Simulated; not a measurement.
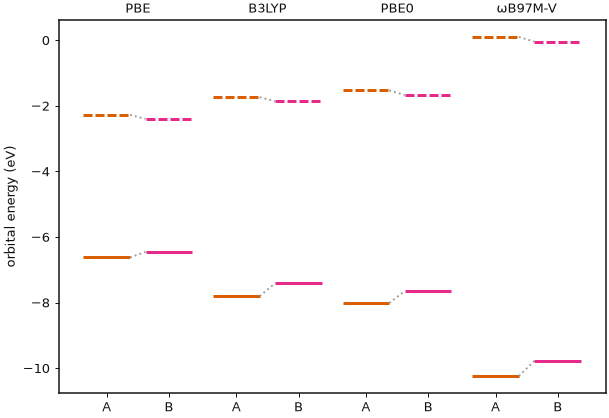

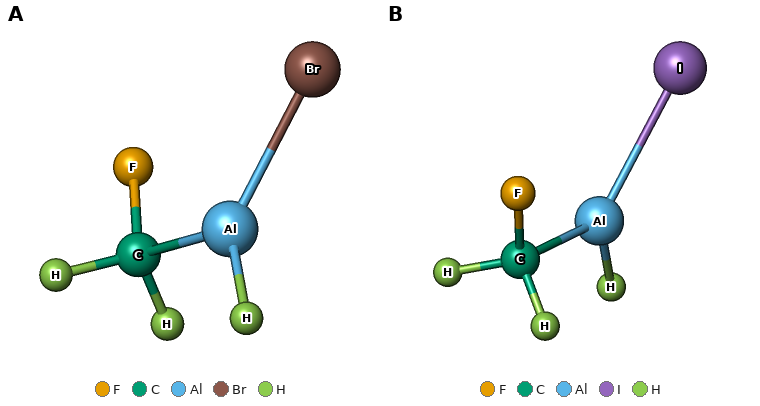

One change: A, CH₃AlBrF (SMILES F[CH2][AlH][Br]), becomes B, CH₃AlFI (SMILES F[CH2][AlH][I]). Br on Al is replaced by I. HOMO (solid) and LUMO (dashed) computed in def2-TZVPP at PBE0-D4/def2-TZVP geometries, both minima by their frequencies, gas phase. Empty levels above zero depend strongly on the basis.

Question: What does the change do to HOMO and LUMO?

Answer: PBE: the HOMO rises by 0.17 eV, the LUMO falls by 0.13 eV, and the separation goes from 4.35 to 4.05 eV. B3LYP: the HOMO rises by 0.39 eV, the LUMO falls by 0.12 eV, and the separation goes from 6.06 to 5.55 eV. PBE0: the HOMO rises by 0.37 eV, the LUMO falls by 0.14 eV, and the separation goes from 6.48 to 5.97 eV. ωB97M-V: the HOMO rises by 0.47 eV, the LUMO falls by 0.14 eV, and the separation goes from 10.34 to 9.73 eV.

Question: Do the functionals agree on the effect?

Answer: They agree on the direction for both levels; the HOMO shift lies between 0.17 and 0.47 eV and the LUMO shift between −0.14 and −0.12 eV, while the separations themselves differ by up to 6.0 eV between functionals.

Caveats: core potentials past krypton; spin-orbit coupling is left out, and with I it can shift these values; one conformer of each flexible molecule.
